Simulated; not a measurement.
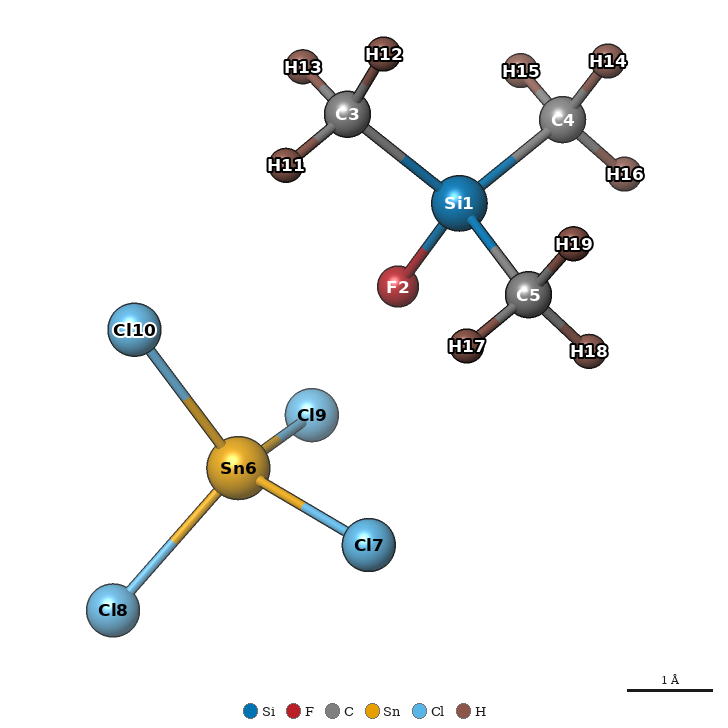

Orthographic view. Distant atoms are faded towards the background colour. Computed geometry: PBE0-D4/def2-TZVP optimisation.

List the bonded neighbours of every atom.

Si1: F2, C3, C4, C5
F2: Si1
C3: Si1, H11, H12, H13
C4: Si1, H14, H15, H16
C5: Si1, H17, H18, H19
Sn6: Cl7, Cl8, Cl9, Cl10
Cl7: Sn6
Cl8: Sn6
Cl9: Sn6
Cl10: Sn6
(terminal hydrogens appear only as neighbours)

Timing: the PBE0-D4/def2-TZVP run behind this (19 atoms in its input) needed 42 s of wall time on one NVIDIA H100 GPU, with 11 threads of AMD EPYC 7R13. The host was shared with other jobs. The program was a development build.
